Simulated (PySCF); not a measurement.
**Run report: HF, frequency calculation**

System: HF.
Method: RKS PBE0-D4/def2-TZVP, density fitting (PySCF 2.14.0).

The geometry comes from this level: PBE0-D4/def2-TZVP.

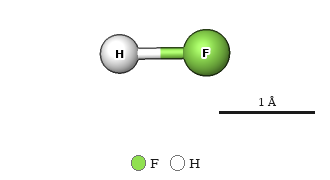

*The structure (ball-and-stick view, seen at an oblique angle).*

Bond lengths as drawn: F–H 0.92 Å.

**Input**
```python
import json, numpy as np
from pyscf import gto, scf, dft, mp, cc
EV, BOHR = 27.211386245988, 0.529177210903
mol = gto.M(atom="""
F 1.578190 -0.247651 0.323004
H 1.484550 -0.138901 -0.585805
""", basis="def2-tzvp", charge=0, spin=0, max_memory=7225, verbose=0)
def mean_field(mol, dm=None):
    mf = dft.RKS(mol, xc="pbe0").density_fit()
    mf.conv_tol = 1e-9; mf.grids.level = 4
    mf.kernel(dm0=dm)
    if not mf.converged: mf = mf.newton().run(mf.mo_coeff, mf.mo_occ)
    assert mf.converged
    return mf
def d4(mol):
    from pyscf.dispersion.dftd4 import DFTD4Dispersion
    real = gto.M(atom=[(mol.atom_pure_symbol(i), mol.atom_coord(i)) for i in range(2)], unit='B', charge=mol.charge, spin=None, basis='def2-svp', verbose=0)
    r = DFTD4Dispersion(real, xc="pbe0", atm=True).get_dispersion(grad=True); return r["energy"], r["gradient"]
def energy_and_gradient(mol, dm=None):
    mf = mean_field(mol, dm); e, g = d4(mol)
    return mf, (mf.e_tot + e) * EV, (mf.nuc_grad_method().kernel()[:2] + g) * EV / BOHR
out = {}
from pyscf.hessian import thermo
mf = mean_field(mol); n = mol.natm; h = mf.Hessian().kernel(); x0 = mol.atom_coords()
for i in range(n):
    for a in range(3):
        g = []
        for s in (1, -1):
            x = x0.copy(); x[i, a] += s * 0.005; g.append(d4(mol.set_geom_(x, unit='B', inplace=False))[1])
        h[i, :, a, :] += (g[0] - g[1]) / 0.01
for i in range(n): h[i, i] -= h[i].sum(0)  # translational sum rule: the analytic Hessian lacks the grid's response
w = thermo.harmonic_analysis(mol, h, imaginary_freq=False)['freq_wavenumber']; r = w[w > 0] * 1.239842e-4; T = [298.15, 498.15, 698.15, 898.15]
print("Vibrations: " + " ".join(f"{a:.2f}" for a in w) + f" cm⁻¹, zero-point energy {r.sum() / 2:.6f} eV")
A = [r.sum() / 2 + 8.617333e-5 * t * np.log(1 - np.exp(-r / 8.617333e-5 / t)).sum() for t in T]
out.update(energy=(mf.e_tot + d4(mol)[0]) * EV, converged=True, hessian=(h.transpose(0, 2, 1, 3).reshape(3 * n, -1) * EV / BOHR**2).round(5).tolist(), temperatures=T, free_energy=A)
out['s2'] = mf.spin_square()[0]; out['nelec'] = mol.nelec
print(f"Total energy {out['energy']:.6f} eV, <S^2> {out['s2']:.4f}")
json.dump(out, open("out.json", "w"), default=float)
```

Machine: 4 threads of AMD EPYC, 31 GiB of memory available, shared host.

Run as:
```bash
OMP_NUM_THREADS=4 python run.py
```

**Log**
```
Vibrations: 4151.48 cm⁻¹, zero-point energy 0.257359 eV
Total energy -2731.803863 eV, <S^2> 0.0000
```

**Key numbers**

```tsv
quantity	value
outcome	converged
total energy	−2731.8039 eV
wall time	1.4 s (CPU time 3.9 s)
peak memory	0.42 GiB
```
